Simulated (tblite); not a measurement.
**Run report: C7H9FN, geometry relaxation (part 1 of 4)**

The run: geometry relaxation of C7H9FN, multiplicity 2. Method and program: GFN2-xTB geometry optimisation, gas phase (tblite 0.8.0).

It belongs to a series of runs on one base structure; here: H removed from sp2 C.

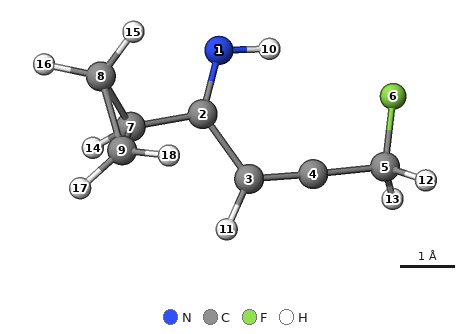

**Figure 1.** The structure as given in the input (ball-and-stick view, seen at a tilt; atoms are numbered from 1 in the order of the input).

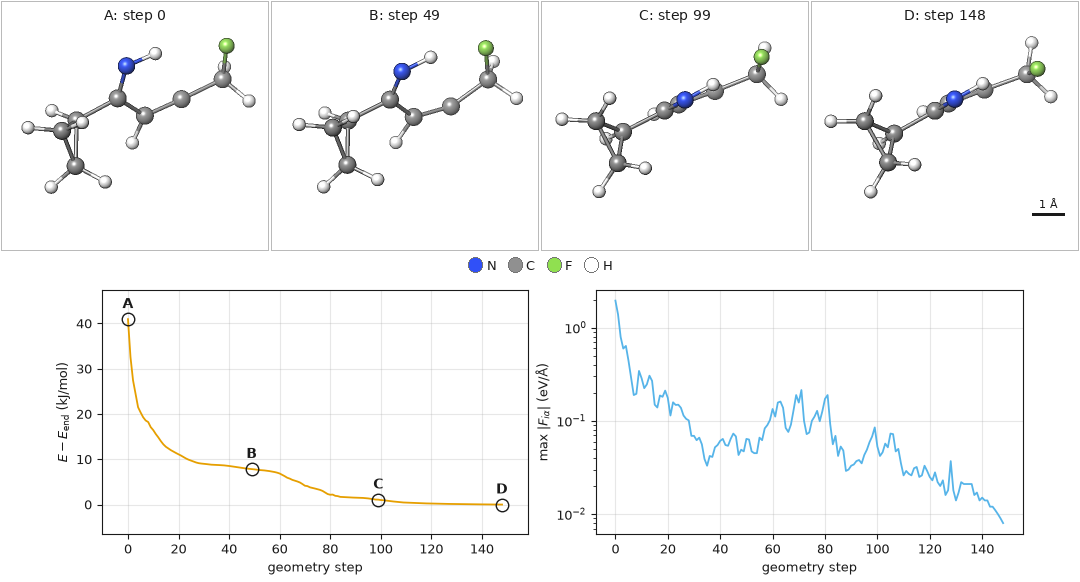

**Figure 2.** Frames of the relaxation (ball-and-stick view, seen at a tilt) above the curves, on which the letters mark them (steps are counted from 0).

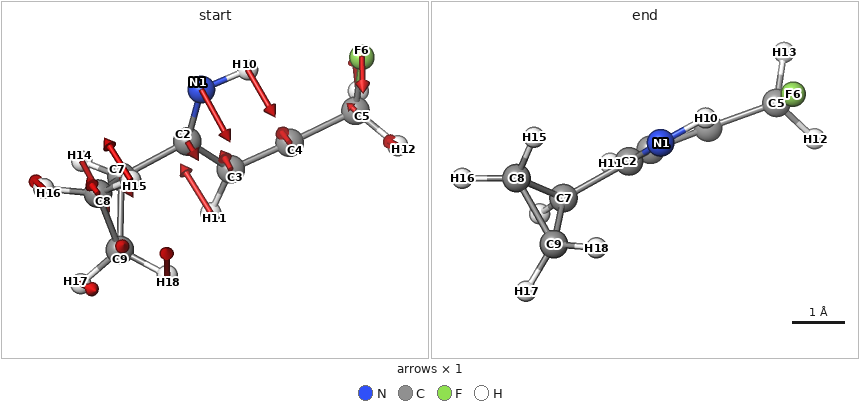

**Figure 3.** Before (left) and after (right) the relaxation, at one scale (ball-and-stick view, seen at a tilt). The red arrows give the displacements, at true length. The largest move after the best rigid fit is that of H11, 1.25 Å. Largest moves by element: H 1.25 Å, N 1.22 Å, F 0.86 Å, C 0.67 Å. Distances before and after: C5–F6 1.368 → 1.410 Å, N1–C2 1.285 → 1.254 Å, C4–C5 1.460 → 1.441 Å, C2–C3 1.498 → 1.511 Å. Among the angles that change: C3–C4–C5 178.3° → 149.0°, C4–C5–F6 106.6° → 115.0°, C2–C3–C4 120.9° → 129.3°. After 148 geometry steps the energy has fallen by 41.0 kJ/mol. Largest force component: 1.9 eV/Å at the start, 0.008 eV/Å at the end. (Atoms are counted from 1 in the order of the input.)

These pictures come from the run below.

### Input file
```
{"job": {"kind": "relax", "xc": "GFN2-xTB", "basis": "xTB"}, "charge": 0, "multiplicity": 2}
N      0.579600    -0.219200    -1.573100
C     -0.057200    -0.481500    -0.487900
C      0.549900    -0.665800     0.869200
C      1.818600    -0.520000     1.052200
C      3.260700    -0.363800     1.216600
F      3.767200    -0.088100    -0.023400
C     -1.521300    -0.664500    -0.559000
C     -2.363400     0.305000    -1.345100
C     -2.447300     0.292500     0.148000
H      1.574400    -0.122500    -1.391500
H     -0.126600    -0.913100     1.682400
H      3.505400     0.466700     1.874900
H      3.734100    -1.271200     1.589700
H     -1.825100    -1.709300    -0.603800
H     -1.875200     1.141400    -1.833600
H     -3.202400    -0.105300    -1.902300
H     -3.348500    -0.103200     0.605600
H     -2.031900     1.141500     0.669400
```

The first line tells a small driver script what to run in tblite; the rest is the geometry in Å.

Command:
```bash
OMP_NUM_THREADS=1 python <driver script> task.json out
```

### Log
```
step      E/eV     max force
  0    -736.16839    2.085
  1    -736.25541    1.873
  2    -736.30830    0.813
  3    -736.33853    0.677
  4    -736.37005    0.742
  5    -736.38194    0.478
  6    -736.39289    0.331
  7    -736.40038    0.250
  8    -736.40392    0.268
  9    -736.41560    0.375
 10    -736.42239    0.342
 11    -736.43135    0.231
 12    -736.43900    0.254
 13    -736.44755    0.316
 14    -736.45498    0.309
 15    -736.46060    0.157
 16    -736.46465    0.150
 17    -736.46842    0.190
 18    -736.47173    0.189
 19    -736.47482    0.217
 20    -736.47773    0.190
 21    -736.48078    0.132
 22    -736.48414    0.185
 23    -736.48749    0.161
 24    -736.49019    0.160
 25    -736.49235    0.143
 26    -736.49453    0.155
 27    -736.49662    0.111
 28    -736.49812    0.102
 29    -736.49896    0.086
 30    -736.49951    0.072
 31    -736.50017    0.079
 32    -736.50094    0.070
 33    -736.50157    0.058
 34    -736.50194    0.041
 35    -736.50218    0.041
 36    -736.50243    0.046
 37    -736.50275    0.042
 38    -736.50316    0.059
 39    -736.50374    0.065
 40    -736.50453    0.078
 41    -736.50544    0.089
 42    -736.50631    0.065
 43    -736.50706    0.065
 44    -736.50786    0.066
 45    -736.50881    0.097
 46    -736.50976    0.095
 47    -736.51048    0.051
 48    -736.51101    0.053
 49    -736.51156    0.058
 50    -736.51229    0.092
 51    -736.51310    0.088
 52    -736.51374    0.062
 53    -736.51421    0.051
 54    -736.51473    0.052
 55    -736.51542    0.080
 56    -736.51630    0.076
 57    -736.51730    0.093
 58    -736.51840    0.108
 59    -736.51981    0.124
 60    -736.52172    0.148
 61    -736.52467    0.157
 62    -736.52786    0.213
 63    -736.53140    0.201
 64    -736.53346    0.157
 65    -736.53627    0.108
 66    -736.53813    0.098
 67    -736.53998    0.111
 68    -736.54225    0.132
 69    -736.54577    0.190
 70    -736.54976    0.166
 71    -736.55060    0.265
 72    -736.55344    0.115
 73    -736.55475    0.088
 74    -736.55620    0.085
 75    -736.55771    0.119
 76    -736.55933    0.112
 77    -736.56171    0.130
 78    -736.56518    0.130
 79    -736.56878    0.188
 80    -736.57036    0.175
 81    -736.57001    0.271
 82    -736.57284    0.104
 83    -736.57356    0.073
 84    -736.57529    0.069
 85    -736.57565    0.051
 86    -736.57608    0.056
 87    -736.57630    0.050
 88    -736.57664    0.036
 89    -736.57686    0.035
 90    -736.57703    0.037
 91    -736.57719    0.035
 92    -736.57740    0.038
 93    -736.57769    0.039
 94    -736.57812    0.037
 95    -736.57876    0.054
 96    -736.57967    0.056
 97    -736.58071    0.074
 98    -736.58140    0.077
 99    -736.58155    0.097
100    -736.58251    0.064
101    -736.58292    0.052
102    -736.58371    0.054
103    -736.58441    0.078
104    -736.58524    0.068
105    -736.58583    0.074
106    -736.58641    0.078
107    -736.58695    0.048
108    -736.58771    0.054
109    -736.58812    0.039
110    -736.58838    0.030
111    -736.58853    0.035
112    -736.58870    0.030
113    -736.58892    0.032
114    -736.58938    0.044
115    -736.58964    0.043
116    -736.58993    0.032
117    -736.59010    0.034
118    -736.59021    0.038
119    -736.59036    0.031
120    -736.59050    0.027
121    -736.59068    0.026
122    -736.59082    0.028
123    -736.59101    0.025
124    -736.59116    0.024
125    -736.59128    0.029
126    -736.59137    0.022
127    -736.59143    0.019
128    -736.59145    0.046
129    -736.59154    0.021
130    -736.59163    0.014
131    -736.59174    0.018
132    -736.59185    0.024
133    -736.59196    0.023
134    -736.59206    0.022
135    -736.59214    0.021
136    -736.59219    0.023
137    -736.59224    0.017
138    -736.59230    0.021
139    -736.59237    0.019
140    -736.59246    0.018
141    -736.59254    0.018
142    -736.59261    0.017
143    -736.59268    0.017
144    -736.59273    0.014
145    -736.59277    0.014
146    -736.59281    0.012
147    -736.59284    0.011
148    -736.59286    0.009
```

### Trajectory as extended XYZ (Å, eV, eV/Å), 45 of the 149 frames kept, from step=0 to step=148
```
18
Properties=species:S:1:pos:R:3:forces:R:3 step=0 energy=-736.16839
N     0.5796   -0.2192   -1.5731   -0.6810  -0.3070   1.9470
C    -0.0572   -0.4815   -0.4879    0.3820   0.2030  -1.5390
C     0.5499   -0.6658    0.8692    0.4650   0.1620  -0.3730
C     1.8186   -0.5200    1.0522    0.6250  -0.1640   1.0980
C     3.2607   -0.3638    1.2166   -1.6130  -0.1850  -0.0070
F     3.7672   -0.0881   -0.0234    0.9850   0.2230  -0.7050
C    -1.5213   -0.6645   -0.5590   -0.5080   0.2230  -0.0450
C    -2.3634    0.3050   -1.3451   -0.1430  -0.1400  -0.2450
C    -2.4473    0.2925    0.1480   -0.1260  -0.1170  -0.0230
H     1.5744   -0.1225   -1.3915    0.2000   0.0520  -0.3420
H    -0.1266   -0.9131    1.6824   -0.2190   0.0010  -0.1370
H     3.5054    0.4667    1.8749    0.0330   0.3140   0.0800
H     3.7341   -1.2712    1.5897    0.0790  -0.2630  -0.0750
H    -1.8251   -1.7093   -0.6038    0.0670   0.1230   0.1240
H    -1.8752    1.1414   -1.8336   -0.0450  -0.2280   0.1180
H    -3.2024   -0.1053   -1.9023    0.2190   0.1400   0.0690
H    -3.3485   -0.1032    0.6056    0.1760   0.0440  -0.0240
H    -2.0319    1.1415    0.6694    0.1030  -0.0820   0.0800
18
Properties=species:S:1:pos:R:3:forces:R:3 step=3 energy=-736.33853
N     0.5816   -0.2186   -1.5412   -0.2600  -0.0060   0.2140
C    -0.0685   -0.4849   -0.4973    0.3670   0.1010  -0.1620
C     0.5643   -0.6611    0.8595   -0.0800  -0.0300   0.0280
C     1.8218   -0.5321    1.1076   -0.2750  -0.1670   0.5960
C     3.2212   -0.3678    1.2182    0.3590   0.0750  -0.1160
F     3.8105   -0.0796   -0.0472    0.1840  -0.0030   0.1290
C    -1.5361   -0.6588   -0.5624    0.0240  -0.0290   0.0190
C    -2.3689    0.3016   -1.3508   -0.0670   0.0180   0.0370
C    -2.4514    0.2934    0.1457   -0.0690   0.0510  -0.0340
H     1.5814   -0.1204   -1.4093    0.1460   0.0220  -0.1300
H    -0.1318   -0.9101    1.6652   -0.0930   0.0450  -0.2470
H     3.5027    0.4747    1.8708   -0.0940  -0.0190  -0.1840
H     3.7318   -1.2761    1.5807   -0.1140   0.0710  -0.1920
H    -1.8225   -1.7037   -0.5969   -0.0430  -0.0340   0.0950
H    -1.8762    1.1316   -1.8291    0.0520  -0.0230  -0.0190
H    -3.1984   -0.1009   -1.9040   -0.1000  -0.0030  -0.1180
H    -3.3431   -0.1027    0.6064   -0.0130  -0.0130   0.0470
H    -2.0272    1.1352    0.6724    0.0750  -0.0550   0.0380
18
Properties=species:S:1:pos:R:3:forces:R:3 step=7 energy=-736.40038
N     0.5847   -0.2074   -1.5391    0.0570   0.0420  -0.0640
C    -0.0523   -0.4787   -0.4960   -0.0670  -0.0120   0.0540
C     0.5691   -0.6641    0.8657   -0.0160  -0.0110   0.0520
C     1.8106   -0.5551    1.2069   -0.0390  -0.0130   0.0230
C     3.2277   -0.3627    1.1993   -0.0840  -0.0510   0.1890
F     3.8375   -0.0779   -0.0384   -0.1850   0.0130  -0.1670
C    -1.5328   -0.6579   -0.5587    0.0200   0.0120  -0.0170
C    -2.3770    0.2996   -1.3521    0.0740  -0.0490   0.0040
C    -2.4565    0.2962    0.1435    0.0600  -0.0300   0.0220
H     1.5906   -0.1165   -1.4381    0.0390   0.0390  -0.0940
H    -0.1646   -0.9065    1.6311   -0.1310  -0.0050  -0.0810
H     3.4939    0.4817    1.8471    0.0520   0.0330  -0.0110
H     3.7237   -1.2748    1.5531    0.0810  -0.0210  -0.0070
H    -1.8260   -1.7047   -0.5788    0.0640   0.0670   0.0630
H    -1.8702    1.1239   -1.8307   -0.0200  -0.0460   0.0060
H    -3.2077   -0.0976   -1.9186    0.0650   0.0270   0.0410
H    -3.3437   -0.1037    0.6141    0.0400   0.0130   0.0000
H    -2.0159    1.1257    0.6780   -0.0110  -0.0090  -0.0140
18
Properties=species:S:1:pos:R:3:forces:R:3 step=10 energy=-736.42239
N     0.5911   -0.1947   -1.5492    0.0070  -0.0270   0.2040
C    -0.0361   -0.4697   -0.4995    0.0170  -0.0560   0.0540
C     0.5683   -0.6694    0.8827   -0.2860   0.0230  -0.1860
C     1.8003   -0.5670    1.2541    0.0130  -0.0300   0.0690
C     3.2197   -0.3683    1.2145   -0.0880   0.0000  -0.0570
F     3.7869   -0.0798   -0.0523   -0.2260  -0.0220  -0.0840
C    -1.5173   -0.6559   -0.5552    0.0170  -0.0060  -0.0070
C    -2.3657    0.2899   -1.3509   -0.0160   0.0620   0.0440
C    -2.4455    0.2900    0.1476    0.0060   0.0890  -0.0400
H     1.5989   -0.1059   -1.4703    0.0330   0.0510  -0.0540
H    -0.2187   -0.9084    1.6038    0.1790   0.0300  -0.0930
H     3.5028    0.4928    1.8336    0.0200  -0.0760   0.0450
H     3.7403   -1.2792    1.5391    0.0080   0.0720   0.0500
H    -1.8159   -1.6979   -0.5556    0.1070  -0.0670   0.0090
H    -1.8679    1.1151   -1.8336    0.0490   0.0140   0.0170
H    -3.2013   -0.0926   -1.9181    0.0440  -0.0800   0.0480
H    -3.3372   -0.1021    0.6190    0.0960  -0.0320  -0.0280
H    -2.0116    1.1230    0.6784    0.0200   0.0570   0.0100
18
Properties=species:S:1:pos:R:3:forces:R:3 step=13 energy=-736.44755
N     0.6033   -0.1833   -1.5416    0.0280   0.0160  -0.1110
C    -0.0199   -0.4673   -0.4952    0.0070   0.0400  -0.0760
C     0.5505   -0.6705    0.8819    0.3050   0.0050   0.0820
C     1.7751   -0.5841    1.3029   -0.1190  -0.0410   0.0840
C     3.1962   -0.3752    1.2246   -0.0300   0.0400  -0.2020
F     3.6829   -0.0869   -0.0811   -0.1340  -0.0420   0.0620
C    -1.4992   -0.6541   -0.5519   -0.0350   0.0090   0.0230
C    -2.3520    0.2868   -1.3456   -0.0090   0.0180  -0.0490
C    -2.4284    0.2946    0.1491    0.0240   0.0380   0.0180
H     1.6120   -0.0856   -1.5102   -0.0040   0.0210   0.1090
H    -0.2561   -0.9086    1.5684    0.0620  -0.0270   0.1480
H     3.5154    0.4904    1.8261   -0.1250  -0.1260  -0.0390
H     3.7596   -1.2708    1.5329   -0.1630   0.1110  -0.0320
H    -1.7858   -1.6994   -0.5296    0.0480  -0.0490  -0.0410
H    -1.8575    1.1088   -1.8344    0.0770   0.0450  -0.0030
H    -3.1859   -0.1007   -1.9077   -0.0250  -0.0950   0.0020
H    -3.3148   -0.1056    0.6200    0.0350  -0.0360   0.0100
H    -2.0041    1.1313    0.6798    0.0560   0.0740   0.0140
18
Properties=species:S:1:pos:R:3:forces:R:3 step=17 energy=-736.46842
N     0.6155   -0.1718   -1.5494    0.0120   0.0090   0.0870
C    -0.0043   -0.4586   -0.5013    0.0370   0.0090   0.0480
C     0.5531   -0.6743    0.8898   -0.1870  -0.0200  -0.0270
C     1.7553   -0.6023    1.3598    0.0360   0.0090   0.0050
C     3.1685   -0.3764    1.2086   -0.0250  -0.0140   0.0440
F     3.5792   -0.0967   -0.1067   -0.0020   0.0220  -0.0840
C    -1.4844   -0.6504   -0.5484    0.0790   0.0150  -0.0230
C    -2.3406    0.2854   -1.3463    0.0240  -0.0270   0.0230
C    -2.4099    0.3038    0.1514    0.0240  -0.0290  -0.0160
H     1.6230   -0.0657   -1.5188    0.0130   0.0060   0.0860
H    -0.2662   -0.9127    1.5641    0.0450  -0.0200   0.0480
H     3.5010    0.4747    1.8132   -0.0650   0.1320  -0.0420
H     3.7464   -1.2533    1.5200   -0.0250  -0.1300  -0.0810
H    -1.7536   -1.7032   -0.5179   -0.0050   0.0710  -0.0330
H    -1.8388    1.1068   -1.8353   -0.0350  -0.0570  -0.0130
H    -3.1750   -0.1213   -1.8981    0.0350   0.0260   0.0010
H    -3.2890   -0.1122    0.6234    0.0290   0.0390   0.0290
H    -1.9891    1.1477    0.6803    0.0110  -0.0400  -0.0510
18
Properties=species:S:1:pos:R:3:forces:R:3 step=20 energy=-736.47773
N     0.6244   -0.1649   -1.5455    0.0670   0.0220   0.1760
C     0.0044   -0.4525   -0.4981   -0.0090  -0.0420   0.0860
C     0.5454   -0.6786    0.8969    0.0030   0.0170   0.0260
C     1.7453   -0.6080    1.3776   -0.0440   0.0060  -0.0870
C     3.1537   -0.3778    1.2045    0.0020   0.0090  -0.0740
F     3.5390   -0.0978   -0.1274   -0.0160  -0.0080   0.0970
C    -1.4702   -0.6461   -0.5501   -0.0480  -0.0260   0.0170
C    -2.3322    0.2802   -1.3460   -0.0160   0.0310  -0.0100
C    -2.3980    0.3025    0.1510   -0.0090   0.0160  -0.0080
H     1.6299   -0.0574   -1.5004    0.0790   0.0170   0.0210
H    -0.2625   -0.9199    1.5800   -0.0810  -0.0260  -0.0190
H     3.4797    0.4854    1.7988    0.0140   0.0030  -0.0810
H     3.7302   -1.2637    1.5000    0.0090   0.0220  -0.0700
H    -1.7421   -1.6944   -0.5220   -0.0070  -0.0690  -0.0070
H    -1.8355    1.0992   -1.8386   -0.0030   0.0320  -0.0470
H    -3.1662   -0.1277   -1.8945    0.0000  -0.0150  -0.0230
H    -3.2745   -0.1091    0.6301    0.0150   0.0040   0.0200
H    -1.9795    1.1502    0.6722    0.0430   0.0080  -0.0160
```

Timing: the GFN2-xTB geometry optimisation behind this (18 atoms in its input) took 0.83 s of wall time on one thread of Arm Neoverse V2, with a peak memory of 0.18 GiB. The host was shared, so the time is rough.
